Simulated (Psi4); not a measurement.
# CuCOF (SMILES [O+]#[C-]->[Cu][F]): DSD-PBEP86/cc-pVDZ (density fitting for correlation)

What is the energy change on altering one bond length of CuCOF at DSD-PBEP86/cc-pVDZ (density fitting for correlation)? 

The calculation is run with Psi4 1.11.

2 further runs of the same task are left out: 1 that didn't finish, 1 set aside as unsound or not needed.

### 1 The structure to begin with

The species is CuCOF (4 atoms), meant as a singlet with charge 0. As SMILES, `[O+]#[C-]->[Cu][F]`. The shape comes from GFN2-xTB, which is rough for such elements, and wasn't checked as a minimum.

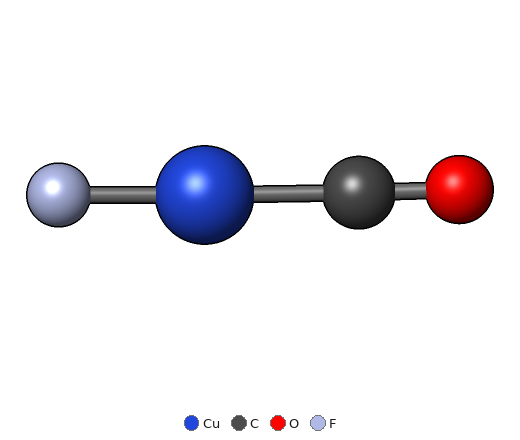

The structure, seen from a chosen angle (copper blue, carbon dark grey, oxygen red, fluorine light blue).

### 2 A single-point energy at DSD-PBEP86/cc-pVDZ (density fitting for correlation)

job.inp reads:

```
memory 1600 mb

molecule geom {
  Cu    -0.016120     0.010630    -0.743310
  C      0.001020     0.000900     1.000750
  O      0.030730    -0.012530     2.135900
  F     -0.015630     0.000990    -2.393340
  units angstrom
  symmetry c1
  no_reorient
  no_com
}

set globals {
  basis cc-pVDZ
  puream true
  e_convergence 1e-09
  d_convergence 1e-08
  scf_type pk
  dft_radial_points 99
  dft_spherical_points 590
  num_frozen_docc 8
}

e, wfn = energy("dsd-pbep86", return_wfn=True)
```

On the command line:

```bash
$ psi4 job.inp job.out -n 1
```

job.out:

```text
[...]
  Running in c1 symmetry.
[...]
  Nuclear repulsion =  218.325188377834309
[...]
  Multiplicity = 1
[...]
  Nalpha       = 26
  Nbeta        = 26
[...]
    Number of basis functions: 85
[...]
   @RKS iter   1: -1849.44436580791717   -4.82412e-01   4.49850e-02 ADIIS/DIIS
[...]
   @RKS iter  15: -1852.22538436764626   -3.63798e-12   1.77140e-09 DIIS
[...]
    Orbital Energies [Eh]
    ---------------------
    Doubly Occupied:
       1A   -326.845434     2A    -40.206209     3A    -35.138676
       4A    -35.137284     5A    -35.137282     6A    -25.612464
       7A    -20.234494     8A    -11.069206     9A     -4.847610
      10A     -3.227254    11A     -3.212722    12A     -3.212721
      13A     -1.458023    14A     -1.312585    15A     -0.793158
      16A     -0.668129    17A     -0.643322    18A     -0.643316
      19A     -0.519611    20A     -0.519542    21A     -0.514061
      22A     -0.490145    23A     -0.490145    24A     -0.415178
      25A     -0.415170    26A     -0.389713
[...]
  @RKS Final Energy: -1852.22538436764626
   => Energetics <=
    Nuclear Repulsion Energy =            218.3251883778343085
    One-Electron Energy =               -3016.4367342484856636
    Two-Electron Energy =                 971.9059903302327257
    DFT Exchange-Correlation Energy =     -26.0198288272275704
    Empirical Dispersion Energy =           0.0000000000000000
    VV10 Nonlocal Energy =                  0.0000000000000000
    Total Energy =                      -1852.2253843676462566
[...]
 Multipole Moments:
 ------------------------------------------------------------------------------------
     Multipole            Electronic (a.u.)      Nuclear  (a.u.)        Total (a.u.)
 ------------------------------------------------------------------------------------
 L = 1.  Multiply by 2.5417464519 to convert [e a0] to [Debye]
 Dipole X            :          0.6713684           -0.6731015           -0.0017331
 Dipole Y            :         -0.4099090            0.4201617            0.0102527
 Dipole Z            :         39.6650719          -37.8027428            1.8623291
 Magnitude           :                                                    1.8623581
[...]
```

Wall time 59 s (1 thread of Intel Xeon 6975P-C (Granite Rapids), shared host); peak memory 1.8 GiB.

### 3 The distorted shape at the same level

ccufo.xyz reads:

```xyz
4
CCuFO
Cu    -0.016365     0.015450     0.081718
C      0.000775     0.005720     1.825778
O      0.030485    -0.007710     2.960928
F     -0.015630     0.000990    -2.393340
```

job.py reads:

```python
import psi4

psi4.set_memory(1600000000)
psi4.set_num_threads(1)
psi4.set_output_file('ccufo.out', False)

with open('ccufo.xyz') as f:
    atoms = ''.join(f.readlines()[2:])
molecule = psi4.geometry('0 1\n' + atoms + 'symmetry c1\nno_reorient\nno_com')

psi4.set_options({
    'basis': 'cc-pVDZ',
    'puream': True,
    'e_convergence': 1e-09,
    'd_convergence': 1e-08,
    'scf_type': 'pk',
    'dft_radial_points': 99,
    'dft_spherical_points': 590,
    'num_frozen_docc': 8,
})

e, wfn = psi4.energy('DSD-PBEP86', return_wfn=True)
print(f'DSD-PBEP86 energy: {e:.10f} Eh')
```

On the command line:

```bash
$ python job.py
```

ccufo.out:

```text
[...]
  Running in c1 symmetry.
[...]
  Nuclear repulsion =  187.481508724348316
[...]
  Multiplicity = 1
[...]
  Nalpha       = 26
  Nbeta        = 26
[...]
    Number of basis functions: 85
[...]
   @RKS iter   1: -1849.49937028659656   -1.08907e+00   4.42293e-02 DIIS/ADIIS
[...]
   @RKS iter  14: -1852.15371353360797   -6.59384e-12   9.72284e-09 DIIS
[...]
    Orbital Energies [Eh]
    ---------------------
    Doubly Occupied:
       1A   -326.883911     2A    -40.235171     3A    -35.168132
       4A    -35.168089     5A    -35.168007     6A    -25.512129
       7A    -20.267245     8A    -11.101847     9A     -4.878705
      10A     -3.255722    11A     -3.248347    12A     -3.248345
      13A     -1.488044    14A     -1.173278    15A     -0.823317
      16A     -0.698908    17A     -0.672137    18A     -0.672131
      19A     -0.527809    20A     -0.527809    21A     -0.516820
      22A     -0.516818    23A     -0.478033    24A     -0.336193
      25A     -0.336193    26A     -0.332505
[...]
  @RKS Final Energy: -1852.15371353360797
   => Energetics <=
    Nuclear Repulsion Energy =            187.4815087243483163
    One-Electron Energy =               -2954.4513458642286423
    Two-Electron Energy =                 940.8211615840808690
    DFT Exchange-Correlation Energy =     -26.0050379778083531
    Empirical Dispersion Energy =           0.0000000000000000
    VV10 Nonlocal Energy =                  0.0000000000000000
    Total Energy =                      -1852.1537135336077426
[...]
 Multipole Moments:
 ------------------------------------------------------------------------------------
     Multipole            Electronic (a.u.)      Nuclear  (a.u.)        Total (a.u.)
 ------------------------------------------------------------------------------------
 L = 1.  Multiply by 2.5417464519 to convert [e a0] to [Debye]
 Dipole X            :          0.6920227           -0.6930098           -0.0009871
 Dipole Y            :         -0.7928412            0.8118263            0.0189851
 Dipole Z            :        -25.7679534           29.2375667            3.4696133
 Magnitude           :                                                    3.4696654
[...]
```

On the terminal:

```text
DSD-PBEP86 energy: -1852.7789400942 Eh
```

Run time: 59 s. Hardware: 1 thread of Intel Xeon 6975P-C (Granite Rapids), shared host; peak memory 1.8 GiB.

### 4 What came out

Level: DSD-PBEP86/cc-pVDZ (density fitting for correlation), 8 core orbitals frozen.

| quantity | value |
| --- | --- |
| first shape: total energy | -1852.86635 Eh |
| first shape: HOMO energy (SCF part's orbitals) | -10.60 eV |
| first shape: LUMO energy (SCF part's orbitals) | -0.10 eV |
| first shape: HOMO–LUMO gap (SCF part's orbitals) | 10.51 eV |
| distorted shape: total energy | -1852.77894 Eh |
| distorted shape: HOMO energy (SCF part's orbitals) | -9.05 eV |
| distorted shape: LUMO energy (SCF part's orbitals) | -1.05 eV |
| distorted shape: HOMO–LUMO gap (SCF part's orbitals) | 7.99 eV |
| energy change with the Cu1–F4 bond stretched from 1.650 to 2.475 Å | 2.379 eV |

In words: With the Cu1–F4 bond stretched from 1.650 to 2.475 Å the energy rises by 2.38 eV (55 kcal/mol). The first shape isn't relaxed at this level, so the change isn't measured from a minimum.
